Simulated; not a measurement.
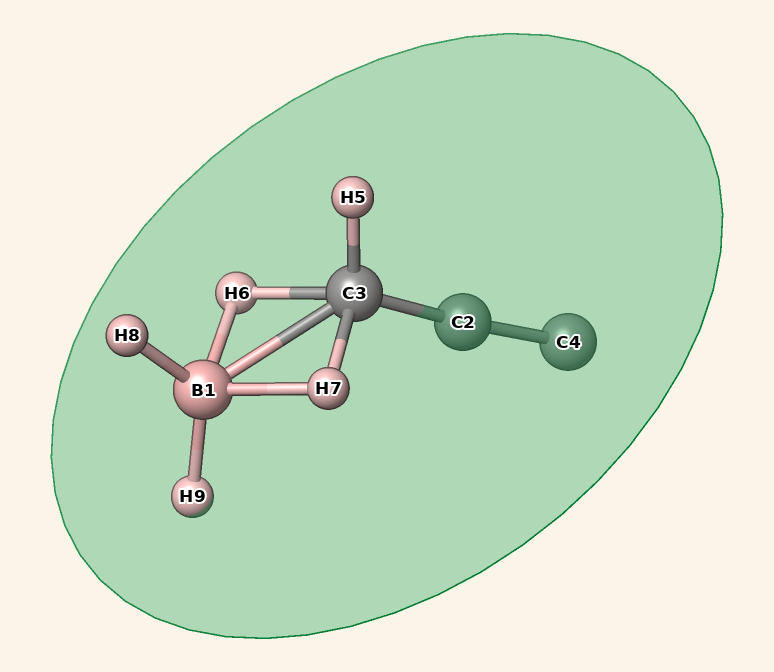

A disc through the centre of mass is drawn in. Distant atoms are faded towards the background colour. The computed structure is the end point of a PBE-D4/def2-SVP optimisation. No frequency run is at hand to confirm it as a minimum.

### Is the plane of the disc a mirror plane of the structure?

No. The point group is Cs, with 1 mirror plane, and this plane isn't one of its mirror planes.

Timing: the calculation behind this (9 atoms in its input) took 24 s of wall time on 2 threads of Arm Neoverse V1. The host was shared with other jobs. The program was a development build.
